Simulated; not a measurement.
# GeSi: single-point calculation

- system: GeSi (slab, 4 atoms in the cell)
- method: DFT, PBE, dispersion d3bj, plane waves, PAW, PAW set soft_1

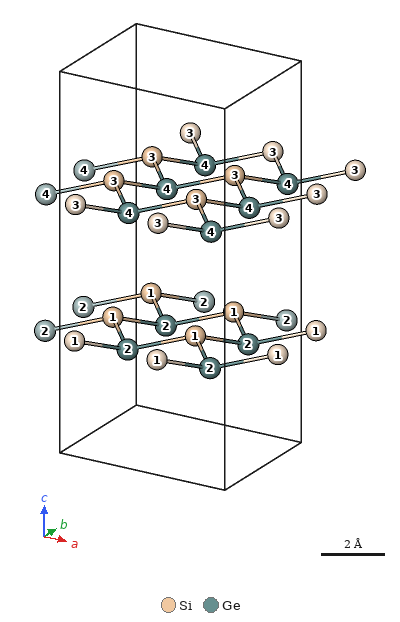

Fig. 1: The structure (ball-and-stick view of the 2 × 2 repeat of the cell, with the vacuum cut short, seen slightly off an axis; neighbours outside the cell are drawn fainter; atoms are numbered from 1 in the order of the input). Near neighbours in the crystal (not all of them lie inside the picture): Si has 3 Ge at 2.34 Å; Ge has 3 Si at 2.34 Å.

Input file:
```yaml
crystal:
  lattice:
    - [3.9206516688, 0.0, 0.0]
    - [-1.9603258344, 3.3953839446, 0.0]
    - [0.0, 0.0, 18.6760188852]
  atoms:
    - { symbol: Si, position: [0.3333333333, 0.6666666667, 0.2724354411] }
    - { symbol: Ge, position: [0.6666666667, 0.3333333333, 0.2409507094] }
    - { symbol: Si, position: [0.5, 1.3333333333, 0.5288075015] }
    - { symbol: Ge, position: [0.8333333333, 1.0, 0.4973227699] }
basis:
  ecutwfc: 420
kpoints:
  mp_grid: { grid: [9, 9, 1] }
hamiltonian:
  xc: pbe
  pseudopotentials: { kind: paw, paw: { folder: soft_1 } }
  dispersion: d3bj
scf:
  occupations: { method: fermi_dirac, width: 0.3 }
  n_extra_bands: 0
  max_iter: 50
output:
  forces: true
  eigenvalues: true
efield:
  axis: 3
  dipole_correction: true
  ramp_width: 0.04
```

Hardware: 1 thread of Arm Neoverse N1, 24 GiB of memory available, shared host.

Launch command:
```bash
dft run input.yaml --threads 1 --pin off --max-ram 3072MiB --backend cpu --events-out ev --progress --plain --runs-dir out
```

Output:
```
Error: inconsistent input (scf.n_extra_bands, scf.occupations.method): n_bands = 18 leaves no empty band above the 18 bands per channel that the deck's 36 electrons occupy, and the occupations search for the Fermi level (a smearing at a finite width, or tetrahedra): a level found among occupied bands alone can fill a metal as an insulator; raise scf.n_extra_bands until at least 19 bands are solved (omitted, it auto-derives to 27) (see scf.n_extra_bands in the input reference)
```

What the run reported:

```json
{"quantity": "outcome", "value": "refused by the program"}
```

Diagnosis:

This input holds a deliberate fault: too few bands (`scf.n_extra_bands` and `scf.occupations`). Smearing needs empty bands above the Fermi level. The program refused the input: “inconsistent input (scf.n_extra_bands, scf.occupations.method): n_bands = 18 leaves no empty band above the 18 bands per channel that the deck's 36 electrons occupy, and the occupations search for the Fermi level (a smearing at a finite width, or tetrahedra): a level found among occupied bands alone can fill a metal as an insulator …”

Timing: the run behind this (4 atoms in its input) lasted 0.08 s of wall time on one thread of Arm Neoverse N1. The machine was shared, so the time is rough. The program was a development build.
